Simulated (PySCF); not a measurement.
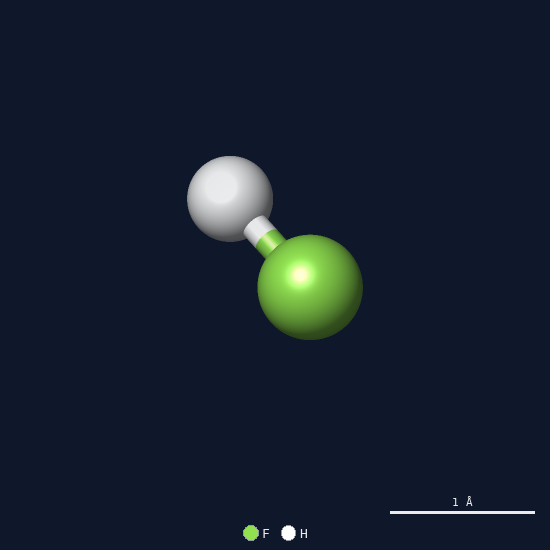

Every bond is drawn as one stick, whatever its order.

Computed geometry: PBE0-D4/def2-TZVP optimisation. No frequency run is at hand to confirm it as a minimum.

> Count the atoms of each element.

HF, 2 atoms: 1 hydrogen and 1 fluorine.

> Count the bonded pairs by element.

1 F–H. Sticks follow a distance rule.

Time and hardware: the PBE0-D4/def2-TZVP relaxation behind this (2 atoms in its input) took 1.5 s of wall time on 4 threads of Arm Neoverse V2. The host was shared with other jobs.
